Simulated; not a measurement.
# Atoms in PtC

PtC (space group F4̄3m, No. 216), with a = 4.718 Å. This is the relaxed structure, by PBE.

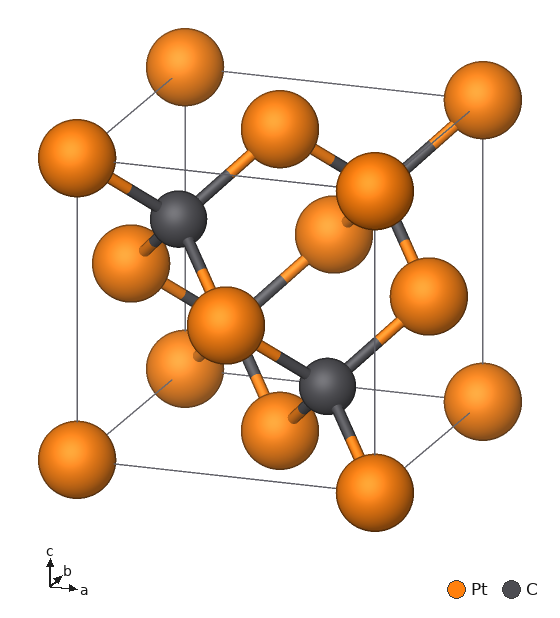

An atom on a face belongs half to this cell, one on an edge a quarter and one at a corner an eighth, since the neighbouring cells share it. That gives:

| element | place | drawn | share of each | atoms |
| --- | --- | --- | --- | --- |
| Pt | at a corner | 8 | 1/8 | 1 |
| Pt | on a face | 6 | 1/2 | 3 |
| C | inside | 4 | 1 | 4 |

So the cell holds 4 Pt and 4 C, which is four formula units of PtC.

Its volume is 104.99 Å³ and the atoms in it weigh 828.38 u, so the density is 828.38 × 1.6605 / 104.99 = 13.10 g/cm³.

This arrangement was built for the calculation; it isn't taken from a measured crystal.

Measured cost: 18 s on 4 threads of Arm Neoverse V1, overloaded host (cell relaxation, PBE, PtC, 2 atoms, k-mesh 16×16×16, cutoff 420 eV).
